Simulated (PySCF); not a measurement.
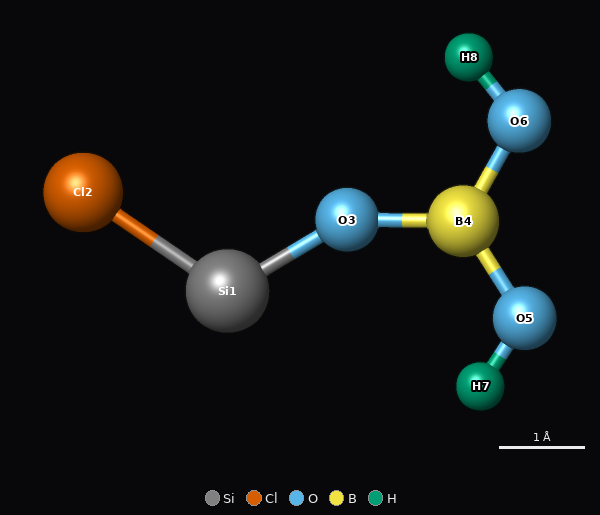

**Figure 1.** The structure (ball-and-stick view, seen at a tilt; atoms are numbered from 1 in the order of the input). Bond lengths as drawn: B–O 1.36 to 1.38 Å, Cl–Si 2.07 Å, H–O 0.96 Å and O–Si 1.66 Å.

**EPR calculation, with input and output: BSiH$_{2}$ClO$_{3}$**

- system: BSiH$_{2}$ClO$_{3}$, multiplicity 3, SMILES OB(O)O[Si]Cl
- method: UKS BHandHLYP, IGLO-III on B Cl O Si, pcH-1 on H, non-relativistic, mean-field spin-orbit, GIAO (PySCF 2.14.0)

Input file:
```
{"job": {"kind": "epr", "xc": "BHandHLYP"}, "charge": 0, "multiplicity": 3}
Si    -0.401739    -2.034106    -0.592512
Cl     0.954861    -3.584218    -0.426792
O      0.098246    -0.584360     0.030281
B     -0.161546     0.751172     0.271088
O     -1.301416     1.373876    -0.122237
O      0.765256     1.484416     0.934482
H     -1.914373     0.807478    -0.595064
H      1.531593     0.955224     1.172900
```

The first line tells a small driver script what to run in PySCF; the rest is the geometry in Å.

Run on 1 CPU thread, shared host.

Run as:
```bash
OMP_NUM_THREADS=1 python <driver script> task.json out
```

What the program printed:
```
UKS, coarse grid
  cycle   1  E = -1001.36907282  |g| = 7.19e-01
  cycle   2  E = -1001.31712835  |g| = 8.37e-01
  cycle   3  E = -1001.56137060  |g| = 6.46e-02
  cycle   4  E = -1001.56281691  |g| = 4.43e-02
  cycle   5  E = -1001.56361677  |g| = 9.95e-03
  cycle   6  E = -1001.56369491  |g| = 2.89e-03
  cycle   7  E = -1001.56370764  |g| = 1.54e-03
  cycle   8  E = -1001.56371115  |g| = 6.22e-04
UKS, final grid
  cycle   1  E = -1001.56372036  |g| = 5.90e-04
  cycle   2  E = -1001.56372044  |g| = 6.52e-04
  cycle   3  E = -1001.56372059  |g| = 9.67e-05
  cycle   4  E = -1001.56372061  |g| = 5.44e-05
  cycle   5  E = -1001.56372062  |g| = 6.22e-06
E = -1001.56372062 Eh   <S^2> = 2.0045 (exact 2.0000)
g shifts (ppm)      1          2          3
  rmc          -194       -194       -194
  gc             48         55         26
  oz_so       -3783        246       1320
  total       -3929        106       1152
hyperfine (MHz)  atom isotope    a_iso     a_fc   dipolar eigenvalues
    0  29Si    -856.71    -858.19    -86.50      9.31     77.18
    1  35Cl      22.62      22.14    -23.50     -2.61     26.11
    2   17O     -36.52     -36.45    -14.56     -0.80     15.36
    3   11B      -2.52      -2.51     -1.32     -0.47      1.79
    4   17O       0.27       0.28     -0.08     -0.03      0.11
    5   17O      -0.47      -0.48     -1.28      0.20      1.08
    6    1H      -0.12      -0.12     -1.94     -1.85      3.80
    7    1H      -0.30      -0.30     -1.57     -0.64      2.22
zero-field splitting (cm-1)  D = 0.2589  E = 0.0656  (spin-spin -0.2258, spin-orbit -0.3731)
```

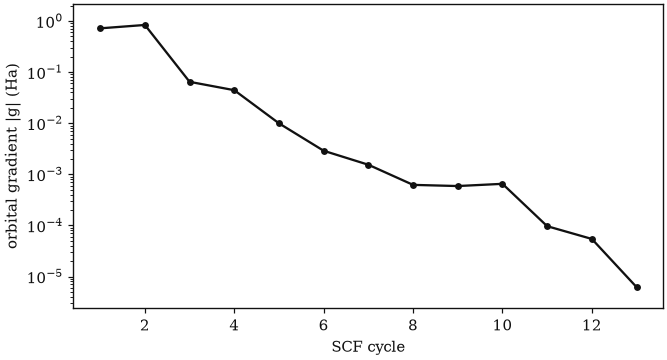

**Figure 2.** Convergence of the self-consistent field: orbital gradient |g| against the SCF cycle. All cycles printed in the log are drawn one after another.

Summary:

| quantity | value |
| --- | --- |
| outcome | converged |
| total energy | −1001.563721 hartree |
| ⟨S²⟩ | 2.005 |
| isotropic g | 2.0014 |
| wall time | 87 s |
| peak memory | 0.92 GiB |

Hardware used: one thread of Arm Neoverse V1. The machine was shared with other jobs.
